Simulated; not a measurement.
# Moving the knobs of a GW run on AsP (puckered monolayer)

A base run on AsP (puckered monolayer), then changed inputs.

Main program and level: unnamed code; G0W0 on PBEsol, plane waves, PAW; PAW set soft_1.

In doubt: GW ran without a cut-off Coulomb interaction for the vacuum (step 4), so the values of those runs are not to be relied on.

**1. The starting structure**

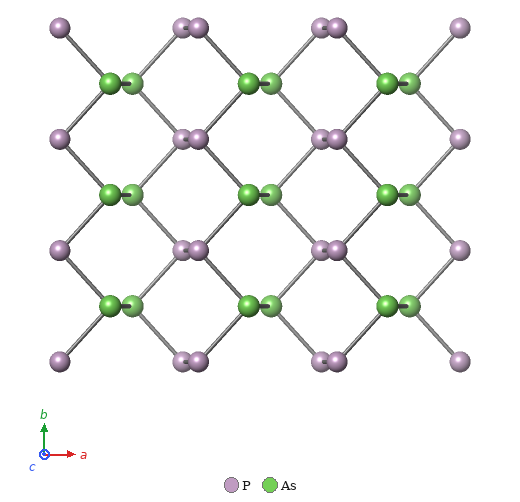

The starting structure, seen from above (phosphorus pink, arsenic green). 3×3×1 cells are drawn. Some periodic images of atoms are drawn too.

The cell holds 4 atoms: 2 P and 2 As. Its edges and angles: a = 4.368 Å, b = 3.507 Å, c = 28.000 Å, α = 90.0°, β = 90.0°, γ = 90.0°. Vacuum lies along c.

Coordinates:

```cif
data_structure
_symmetry_space_group_name_H-M 'P 1'
_symmetry_Int_Tables_number 1
_cell_length_a 4.3684
_cell_length_b 3.5071
_cell_length_c 28.0000
_cell_angle_alpha 90.000
_cell_angle_beta 90.000
_cell_angle_gamma 90.000
_cell_volume 428.97
loop_
_atom_site_label
_atom_site_type_symbol
_atom_site_fract_x
_atom_site_fract_y
_atom_site_fract_z
_atom_site_occupancy
P1 P 0.05612 0.00000 0.53828 1
As2 As 0.41958 0.50000 0.54270 1
As3 As 0.58042 0.50000 0.45730 1
P4 P 0.94388 0.00000 0.46172 1
```

The structure was relaxed with PBEsol. The runs that relaxed it are not among those shown. The Coulomb interaction is cut off across the vacuum.

**2. The base run: 2×4×1 mesh, 386 empty bands, screening to 54 eV, PAW set soft_1 files**

G0W0 replaces the xc potential by the self-energy, built once from these orbitals. Only a window of levels is corrected, while the sums run over the empty bands that the input names. This step takes PAW set soft_1 files.

Contents of input.yaml:

```yaml
crystal:
  lattice:
    - [4.3684249849, 0.0, 0.0]
    - [0.0, 3.5070573248, 0.0]
    - [0.0, 0.0, 28.0]
  atoms:
    - { symbol: P, position: [0.0561186001, 0.0, 0.5382768935] }
    - { symbol: As, position: [0.4195760041, 0.5, 0.5427027093] }
    - { symbol: As, position: [0.5804239959, 0.5, 0.4572972907] }
    - { symbol: P, position: [0.9438813999, 0.0, 0.4617231065] }
  periodic: [true, true, false]
kpoints:
  mp_grid: { grid: [2, 4, 1] }
hamiltonian:
  xc: pbesol
  pseudopotentials: { kind: paw, paw: { folder: soft_1 }, xc_functional: pbe }
scf:
  occupations: { method: fixed }
gw:
  n_empty_bands: 386
  ecut_chi: 54.0
  qp_bands: [v2, c2]
  qp_kpoints: band_edges
  screening: { model: contour_deformation }
```

Started as:

```bash
$ dft run input.yaml --threads 4 --pin off --max-ram 17510MiB --backend cpu --events-out ev --progress --plain --runs-dir out
```

Numbers of over 12 decimals in the logs are rounded to 6 here.

What it wrote:

```text
Engine: dft, aarch64-unknown-linux-gnu
Pseudopotentials: kind: paw
Pseudopotential: P, paw, valence charge 5, recommended cutoff 420 eV (normal), soft_1/P.paw
Pseudopotential: As, paw, valence charge 15, recommended cutoff 420 eV (normal), soft_1/As.paw
Functional definition: PBEsol
  exchange = pbesol_x
  correlation = pbesol_c
Crystal: 4 atoms, lattice volume = 428.969 Å³
Basis set: ecut = 420 eV, 8397 PW (Γ)
Bands: 24, of which v1, the nominal top of the filled ones, is band 20 counted from 1 (19 counted from 0)
Symmetry: 4 space group operations
Space group: P2/m (ITA 10), of the structure as read, at distance tolerance 7.5e-5 Å
k-points: 6 of 8
Non-local potential: P, projectors of the file, l = 0: 2, l = 1: 2, l = 2: 1
Non-local potential: As, projectors of the file, l = 0: 2, l = 1: 2, l = 2: 3, l = 3: 1
PAW form: soft (Blöchl's): semilocal exchange-correlation on the pseudo side does not see the compensation charge
PAW frozen core: P, regenerated for the run's functional, and the local potential with it (the file was generated under x = pbe(κ = 0.804, μ = 0.219515), c = pbe(β = 0.066725))
PAW frozen core: As, regenerated for the run's functional, and the local potential with it (the file was generated under x = pbe(κ = 0.804, μ = 0.219515), c = pbe(β = 0.066725))
PAW one-centre angular grid: P, 110 points (default); XC on 64 Gauss nodes
PAW one-centre angular grid: As, 590 points (default); XC on 64 Gauss nodes
Initial density: superposition of atomic densities (neutral atoms: chi_scale 0, normalization atom)
Initial wavefunctions: pseudopotential atomic-orbital guess
Functional: x = pbesol(κ = 0.804, μ = 0.123457), c = pbesol(β = 0.046)
iter 1 solved again at ethr=2.13e-3 eV; its pass at ethr=3.10e-3 eV (dr2=8.51e-1 eV) is discarded
SCF iter   1: F=—  HF=-11105.896952 eV  |F-HF|=—  |Δ(HF+E_count)|=         —  Δρ=1.47e-2  dr2=8.58e-1  ethr=2.13e-3  ⟨swp⟩=1.7  Hψ=956  notcnv=0  defer=8
preconditioner: auto → Resta (q_TF=auto, 1.837 Å⁻¹)  ε∞=1.9  [insulator: Δε(μ)=0.891 eV  Ē_g=8.664 eV  n_scr=44 (ndim 8)  ℏωp=8.0 eV  f_vac=0.755  ε∞_Penn≈1.9  vacuum switching on, ρ_ref=5.4e-3 e/Å³]
SCF iter   2: F=—  HF=-11105.701676 eV  |F-HF|=—  |Δ(HF+E_count)|=   1.95e-1  Δρ=7.43e-3  dr2=1.68e-1  ethr=2.13e-3  ⟨swp⟩=2.8  Hψ=225  notcnv=0  defer=11
SCF iter   3: F=—  HF=-11105.670686 eV  |F-HF|=—  |Δ(HF+E_count)|=   3.10e-2  Δρ=1.92e-3  dr2=2.74e-2  ethr=4.21e-4  ⟨swp⟩=3.2  Hψ=260  notcnv=0  defer=12
SCF iter   4: F=—  HF=-11105.664910 eV  |F-HF|=—  |Δ(HF+E_count)|=   5.78e-3  Δρ=3.89e-4  dr2=5.28e-4  ethr=6.86e-5  ⟨swp⟩=3.7  Hψ=257  notcnv=0  defer=12
SCF iter   5: F=—  HF=-11105.665287 eV  |F-HF|=—  |Δ(HF+E_count)|=   3.76e-4  Δρ=1.09e-4  dr2=1.20e-4  ethr=1.32e-6  ⟨swp⟩=3.0  Hψ=291  notcnv=0  defer=12
[...]
E_band       = -1019.233397
  E_kinetic    = 329.083164
  E_local      = -57043.450466  (includes V_loc(G=0)·N_el)
  E_nonlocal   = -717.621075
  E_hartree    = 28461.090512
  E_xc         = -282.440486
  E_vxc        = -267.015825  (∫ρ·V_xc dr)
  E_paw        = -5028.853465  (= ΣΔE_a)
  E_vpaw       = -242.392811  (= ΣTr[D̂ρ^β])
  E_aug_tail   = -0.000013  (compensation charges beyond the density's cutoff)
  E_ewald      = 23174.501495
  E_core_change = 2.025053  (= ΣΔE_core)
  E_smearing   = -0.000000  (= −TS)
  E_closure    = -0.000000  (closes the sum)
  Σ components = -11105.665281   (vs F -11105.665281, Δ=0.00e0)
--- Band table (eV; the first three rows and the last of 6) ---
  k-point 0: bands = [... 16 lower, -7.9243, -6.4958, -6.0811, -4.6274, -3.9655, -2.9257, -1.9717, -1.1426]
  k-point 1: bands = [... 16 lower, -8.3888, -6.9523, -6.2123, -5.2430, -3.3177, -3.2805, -1.7956, -1.0488]
  k-point 2: bands = [... 16 lower, -7.2688, -6.8874, -6.8616, -6.2187, -3.3626, -3.2197, -3.0158, -2.8926]
  k-point 5: bands = [... 16 lower, -9.3198, -8.9297, -6.2766, -6.0688, -2.2767, -1.8384, 0.0267, 0.1096]
--- G₀W₀: contour deformation, 7 samples at zero and on the imaginary axis and 1 off it, 8 q-points, 386 empty bands' worth ---
  eigenvalues of the whole cell's RPA ε∞ on this k-mesh (on a slab, of 1 + 4πα/V) = 1.1647, 3.2580, 10.9481; static W/v taken at q = 0 is 0.404420
  gw.qp_kpoints: band_edges: 5 of 6 stored k-points solved, in 1 pass; an edge of the gap read off the rows below is read off those points alone
    valence top: of the k-points left out ik 4 came nearest to being solved in a further pass, in band 20 (counted from 1, as in the quasiparticle table): it holds the edge there only if its correction is more favourable than any solved in that band by at least 1.225 eV; those differ by 0.155 eV
    conduction bottom: of the k-points left out ik 4 came nearest to being solved in a further pass, in band 21 (counted from 1, as in the quasiparticle table): it holds the edge there only if its correction is more favourable than any solved in that band by at least 1.951 eV; those differ by 0.141 eV
    ik  band        ε_KS         Σx   Σc(E_QP)       V_xc       Z   E_QP_lin       E_QP  E_QP is
     0    19     -6.0811   -16.6462     1.8564   -14.7655  0.6201    -6.1054    -6.1054  root
     0    20     -4.6274   -15.9216     1.5978   -14.2897  0.6237    -4.6617    -4.6616  root
     0    21     -3.9655    -7.4066    -3.4036   -11.0488  0.6420    -3.7155    -3.7269  root
     0    22     -2.9257    -7.6045    -4.1107   -12.0691  0.6312    -2.5403    -2.5718  root
     1    19     -6.2123   -15.2098     1.9497   -13.1476  0.6149    -6.3271    -6.3248  root
     1    20     -5.2430   -15.7249     1.7129   -13.9655  0.6180    -5.2898    -5.2895  root
     1    21     -3.3177    -7.4618    -3.5884   -11.3139  0.6378    -3.0399    -3.0539  root
     1    22     -3.2805    -8.8037    -3.8087   -12.9905  0.6279    -2.8662    -2.9025  root
[...]
5    19     -6.2766   -15.4215     2.2401   -13.0435  0.6060    -6.4177    -6.4145  root
     5    20     -6.0688   -15.3944     1.8648   -13.4269  0.6165    -6.1734    -6.1714  root
     5    21     -2.2767    -8.0407    -3.7975   -12.1664  0.6320    -1.9237    -1.9485  root
     5    22     -1.8384    -7.3439    -4.1292   -11.7998  0.6287    -1.4873    -1.5118  root
[key lines of the parts left out:]
SCF converged after 8 iterations
Free energy (F): -11105.665281 eV
Fermi energy:    -4.627363 eV
```

Wall time 70 s (4 threads of Arm Neoverse V1, shared host); peak memory 2.7 GiB.

Reading the cycles: dr2 is the Hartree energy of the density residual (eV), the measure of convergence; HF is the Harris–Foulkes estimate of the energy, which meets the free energy F at convergence.

Numbers from this step:

```yaml
bands_summed: 406
plane_waves_in_the_screening_matrix: 385
q_points_in_the_mesh: 8
g0w0_gap_on_the_mesh: 0.9347 eV
k_of_the_valence_top: 0, 0, 0
k_of_the_conduction_bottom: 0, 0, 0
starting_gap_on_the_mesh: 0.6619 eV
z_at_the_valence_top: 0.6237
z_at_the_conduction_bottom: 0.6420
least_direct_g0w0_gap_on_the_computed_points: 0.9347 eV
```

The gap on the mesh goes from 0.66 eV to 0.93 eV, a correction of +0.27 eV. Between the two edge states, bare exchange in place of the xc potential would open the gap by 5.27 eV, and correlation takes back 5.00 eV.

**3. Variant: taller cell**

The cell differs from the one that the last finished run ended in (c 28.000 → 40.000 Å).

input.yaml, the sections that differ from step 2:

```yaml
crystal:
  lattice:
    - [4.3684249849, 0.0, 0.0]
    - [0.0, 3.5070573248, 0.0]
    - [0.0, 0.0, 40.0]
  atoms:
    - { symbol: P, position: [0.0561186001, 0.0, 0.5267938255] }
    - { symbol: As, position: [0.4195760041, 0.5, 0.5298918965] }
    - { symbol: As, position: [0.5804239959, 0.5, 0.4701081035] }
    - { symbol: P, position: [0.9438813999, 0.0, 0.4732061745] }
  periodic: [true, true, false]
gw:
  n_empty_bands: 552
  ecut_chi: 54.0
  qp_bands: [v2, c2]
  qp_kpoints: band_edges
  screening: { model: contour_deformation }
# kpoints, hamiltonian, scf: as in step 2
```

What it wrote:

```text
[...]
Crystal: 4 atoms, lattice volume = 612.813 Å³
Basis set: ecut = 420 eV, 11997 PW (Γ)
Bands: 24, of which v1, the nominal top of the filled ones, is band 20 counted from 1 (19 counted from 0)
[... 1 set-up line as in the run before ...]
[...]
k-points: 6 of 8
[...]
SCF iter   8: F=-11105.665280 eV  HF=-11105.665280 eV  |F-HF|=8.07e-9  |Δ(HF+E_count)|=   1.94e-7  Δρ=2.34e-6  dr2=3.43e-8  ethr=2.50e-10  ⟨swp⟩=13.0  Hψ=754  notcnv=0
SCF 1 converged in 8 iterations: F = -11105.665280 eV  dr2 = 3.43e-8
[...]
NSCF: frozen V_eff on 6 k-points
G₀W₀ screening: q 1/6
[... further progress lines ...]
SCF converged after 8 iterations
Free energy (F): -11105.665280 eV
[...]
Internal energy: -11105.665280 eV  (E = F + TS)
E sigma→0 (E₀):  -11105.665280 eV
Fermi energy:    -4.627431 eV
[...]
--- Band table (eV; the first three rows and the last of 6) ---
  k-point 0: bands = [... 16 lower, -7.9244, -6.4959, -6.0812, -4.6274, -3.9655, -2.9258, -1.9718, -1.1427]
  k-point 1: bands = [... 16 lower, -8.3889, -6.9524, -6.2124, -5.2431, -3.3178, -3.2806, -1.7957, -1.0489]
  k-point 2: bands = [... 16 lower, -7.2689, -6.8875, -6.8617, -6.2187, -3.3627, -3.2198, -3.0158, -2.8927]
  k-point 5: bands = [... 16 lower, -9.3198, -8.9298, -6.2766, -6.0689, -2.2768, -1.8385, 0.0266, 0.1095]
[...]
0    19     -6.0812   -16.6462     1.8552   -14.7655  0.6204    -6.1067    -6.1067  root
     0    20     -4.6274   -15.9216     1.5966   -14.2897  0.6238    -4.6629    -4.6628  root
     0    21     -3.9655    -7.4067    -3.4045   -11.0489  0.6421    -3.7165    -3.7278  root
     0    22     -2.9258    -7.6045    -4.1123   -12.0691  0.6314    -2.5423    -2.5734  root
     1    19     -6.2124   -15.2098     1.9491   -13.1476  0.6150    -6.3277    -6.3254  root
     1    20     -5.2431   -15.7249     1.7118   -13.9655  0.6181    -5.2910    -5.2907  root
     1    21     -3.3178    -7.4618    -3.5895   -11.3140  0.6380    -3.0411    -3.0550  root
     1    22     -3.2806    -8.8037    -3.8100   -12.9905  0.6280    -2.8679    -2.9038  root
[...]
5    19     -6.2766   -15.4215     2.2393   -13.0435  0.6062    -6.4187    -6.4154  root
     5    20     -6.0689   -15.3944     1.8636   -13.4269  0.6167    -6.1747    -6.1727  root
     5    21     -2.2768    -8.0407    -3.7988   -12.1664  0.6321    -1.9254    -1.9499  root
     5    22     -1.8385    -7.3439    -4.1305   -11.7998  0.6288    -1.4888    -1.5131  root
```

The job ended after 2.6 min (4 threads; peak memory 4.7 GiB; 10 min of CPU time).

The G0W0 gap on the mesh is 0.935 eV.

Against the base:

```tsv
setting	base	variant
empty bands	386	552
cell height (Å)	28.0	40.0
```

```tsv
quantity	variant	base
starting gap on the mesh	0.662	0.662
G0W0 gap on the mesh	0.935	0.935
least direct G0W0 gap on the computed points	0.935	0.935
Z at the valence top	0.624	0.624
Z at the conduction bottom	0.642	0.642
```

**4. Variant: repeated sheets, Coulomb interaction not cut**

The cell differs from the one that the last finished run ended in (c 40.000 → 14.400 Å).

input.yaml, the sections that differ from step 3:

```yaml
crystal:
  lattice:
    - [4.3684249849, 0.0, 0.0]
    - [0.0, 3.5070573248, 0.0]
    - [0.0, 0.0, 14.4]
  atoms:
    - { symbol: P, position: [0.0561186001, 0.0, 0.574427293] }
    - { symbol: As, position: [0.4195760041, 0.5, 0.5830330458] }
    - { symbol: As, position: [0.5804239959, 0.5, 0.4169669542] }
    - { symbol: P, position: [0.9438813999, 0.0, 0.425572707] }
  periodic: [true, true, true]
gw:
  n_empty_bands: 198
  ecut_chi: 54.0
  qp_bands: [v2, c2]
  qp_kpoints: band_edges
  screening: { model: contour_deformation }
# kpoints, hamiltonian, scf: as in step 3
```

What it wrote:

```text
[...]
Crystal: 4 atoms, lattice volume = 220.613 Å³
Basis set: ecut = 420 eV, 4321 PW (Γ)
Bands: 24, of which v1, the nominal top of the filled ones, is band 20 counted from 1 (19 counted from 0)
[... 1 set-up line as in the run before ...]
[...]
k-points: 6 of 8
[...]
SCF iter   8: F=-11105.665257 eV  HF=-11105.665257 eV  |F-HF|=1.42e-8  |Δ(HF+E_count)|=   9.54e-8  Δρ=2.51e-6  dr2=1.80e-8  ethr=2.50e-10  ⟨swp⟩=8.2  Hψ=603  notcnv=0
SCF 1 converged in 8 iterations: F = -11105.665257 eV  dr2 = 1.80e-8
[...]
G₀W₀ screening: q 1/6
[... further progress lines ...]
[...]
SCF converged after 8 iterations
Free energy (F): -11105.665257 eV
[...]
Internal energy: -11105.665257 eV  (E = F + TS)
E sigma→0 (E₀):  -11105.665257 eV
Fermi energy:    0.147180 eV
[...]
--- Band table (eV; the first three rows and the last of 6) ---
  k-point 0: bands = [... 16 lower, -3.1498, -1.7213, -1.3066, 0.1472, 0.8096, 1.8488, 2.8029, 3.6319]
  k-point 1: bands = [... 16 lower, -3.6142, -2.1778, -1.4378, -0.4685, 1.4573, 1.4940, 2.9789, 3.7257]
  k-point 2: bands = [... 16 lower, -2.4943, -2.1129, -2.0870, -1.4442, 1.4119, 1.5548, 1.7587, 1.8819]
  k-point 5: bands = [... 16 lower, -4.5452, -4.1552, -1.5020, -1.2943, 2.4978, 2.9361, 4.8013, 4.8841]
[...]
0    19     -1.3066   -16.7025     1.9501   -14.7655  0.6338    -1.2936    -1.2935  root
     0    20      0.1472   -16.0763     1.7399   -14.2895  0.6374     0.1001     0.1004  root
     0    21      0.8096    -7.2340    -3.5264   -11.0560  0.6556     1.1215     1.1052  root
     0    22      1.8488    -7.6064    -4.1177   -12.0691  0.6458     2.2192     2.1937  root
     1    19     -1.4378   -15.3119     2.0618   -13.1475  0.6284    -1.5421    -1.5404  root
     1    20     -0.4685   -15.8744     1.8520   -13.9655  0.6314    -0.5258    -0.5253  root
     1    21      1.4573    -7.2926    -3.7084   -11.3202  0.6513     1.7958     1.7765  root
     1    22      1.4940    -8.7911    -3.8236   -12.9903  0.6421     1.9003     1.8696  root
[...]
5    19     -1.5020   -15.5495     2.3640   -13.0435  0.6189    -1.6470    -1.6439  root
     5    20     -1.2943   -15.5621     2.0122   -13.4269  0.6298    -1.4196    -1.4172  root
     5    21      2.4978    -7.8977    -3.8933   -12.1664  0.6459     2.9035     2.8733  root
     5    22      2.9361    -7.2482    -4.1978   -11.7997  0.6424     3.3156     3.2897  root
```

Elapsed: 12 s, on 4 threads; peak memory 0.94 GiB.

Against the base:

```tsv
setting	base	variant
empty bands	386	198
cell height (Å)	28.0	14.4
Coulomb cut-off	across the vacuum	none
```

```tsv
quantity	variant	base
starting gap on the mesh	0.662	0.662
G0W0 gap on the mesh	1.005	0.935
least direct G0W0 gap on the computed points	1.005	0.935
Z at the valence top	0.637	0.624
Z at the conduction bottom	0.656	0.642
```

**5. Summary of results**

```yaml
base: 0.93 eV, 70 s
taller_cell: 0.93 eV, 2.6 min
repeated_sheets_coulomb_interaction_not_cut: 1.00 eV, 12 s
```

In words: Taller cell: the gap moves by +0.0003 eV and the time by a factor of 2.3. The variant differs from the base in empty bands and cell height together, so the change can't be laid to one of them. Repeated sheets, Coulomb interaction not cut: the gap moves by +0.07 eV and the time by a factor of 0.17; such settings are too crude to quote. The variant differs from the base in empty bands, cell height and Coulomb cut-off together, so the change can't be laid to one of them. All runs here use a coarse mesh and modest cutoffs; they test settings and are not final values. Mesh or cutoff lie under what a gap needs, so these runs test behaviour and cost; their gaps are not to be quoted. The mesh in the plane is coarse for a sheet; gap and any exciton binding can still move on denser ones. The many-body steps are scalar-relativistic: spin-orbit coupling is not in them.

[Paths, hosts, dates, memory and timing lines, banners, echoed tables and standing remarks are left out of the program output.]

[Logs are printed without paths, hosts, clocks, repeated set-up lines and the standing remarks that a program may print on its own settings, such as how far it seeks lower states.]

[Runs of the session that timed out or met a known fault of the program may be left out.]

[Cells called generated may have been cut or substituted from an entry of the Crystallography Open Database or the Materials Project.]

[Hosts, paths, dates, database ids (printed as entryN), source tags and the programs' standing remarks are cut or masked in the printed files.]
